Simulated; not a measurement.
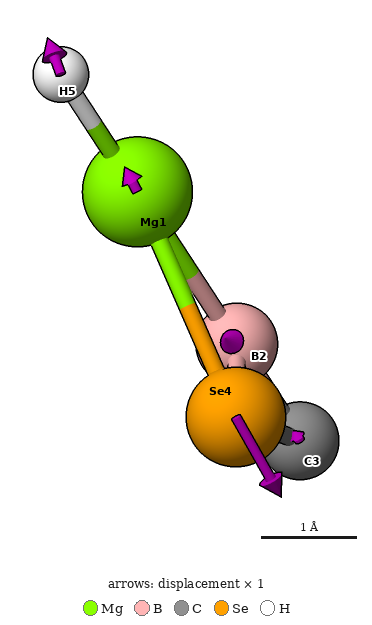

This is a relaxation of CHBMgSe. The starting structure is drawn; purple arrows show the displacements, at their true length. The two geometries are superimposed by the best rigid fit.

A ball-and-stick model, seen from a free direction.



Theory: RKS PBE-D4/def2-SVP.

The input:
```yaml
crystal:
  periodic: [false, false, false]
  atoms:
    - {symbol: Mg, position_ang: [0.829300, 0.644207, -1.564320]}
    - {symbol: B, position_ang: [-0.141657, -0.108389, 0.265419]}
    - {symbol: C, position_ang: [-0.757730, -0.587812, 1.428676]}
    - {symbol: Se, position_ang: [1.321739, 0.125779, 0.945827]}
    - {symbol: H, position_ang: [1.577958, 1.224548, -2.974798]}
basis:
  gaussian: {orbitals: def2-SVP}
hamiltonian: {xc: pbe, dispersion: d4}
relax: {f_tol: 0.03, max_steps: 250}
```

Command:
```bash
dft run in.yaml --threads 2 --pin off --events-out ev --progress --plain --max-ram 4352MiB
```

Atoms of which element are displaced furthest, and by how much?

Selenium: up to 1.02 Å, against 0.45 Å for hydrogen.

Describe the change and its energy.

The largest move after the best rigid fit is that of Se4, 1.02 Å. Largest moves by element: Se 1.02 Å, H 0.45 Å, B 0.37 Å, Mg 0.31 Å, C 0.15 Å. Among the contacts that change: Mg1–Se4 2.610 → 3.871 Å, C3–Se4 2.251 → 1.909 Å, B2–Se4 1.631 → 1.959 Å, B2–C3 1.401 → 1.548 Å. Bonds break, among them: Mg1–Se4 (2.61 → 3.87 Å). Bond angles that change, for instance: Mg1–B2–Se4 84.4° → 134.3°, C3–B2–Se4 95.6° → 64.7°, B2–C3–Se4 46.1° → 68.1°. Over 10 accepted moves (11 points after the start) the energy falls by 69.4 kcal/mol. Largest force component: 10 eV/Å at the start, 0.029 eV/Å at the end. The line search rejected the trial step at point 10 of the run, counted from 0.

The run behind this (5 atoms in its input) took 23 s on 2 threads of Arm Neoverse V2. The host was shared with other jobs. The program was a development build.
